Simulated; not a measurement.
# Electrostatic potential of Mo₂CS₂ MXene under TiGe₂N₄

Mo₂CS₂ MXene under TiGe₂N₄ between vacuum on both sides (PBE-D3(BJ), 18 × 18 k-points in the plane). The curve is the electrostatic potential energy of an electron, averaged over planes parallel to the surface; zero is the Fermi level.

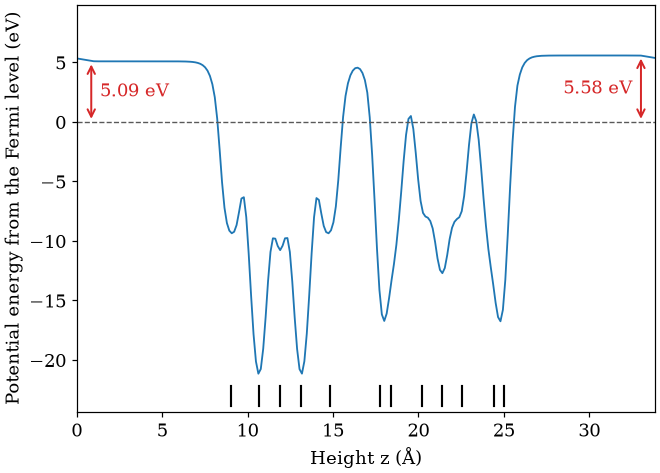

Away from the layers the potential is flat, and its height above the Fermi level is the work function: 5.58 eV on the upper face and 5.09 eV on the lower one. The difference of 0.49 eV is the step that the slab's dipole makes between its two sides. The kink at the cell's edge is the counter-step of the dipole correction. The ticks at the foot mark the 12 atomic layers, 16.0 Å from the first to the last. Near the atoms the curve depends on how their cores are smoothed; only its flat parts count here. Both sheets share one cell in the plane, so at least one of them is strained.

Values given without a source come from calculations.

Run time: 65 s on 4 threads of Intel Xeon Platinum 8375C at 2.90GHz (Ice Lake), shared host (SCF, bands and DOS, PBE-D3(BJ), TiGe2Mo2CS2N4, 12 atoms, k-mesh 18×18×1, cutoff 420 eV).
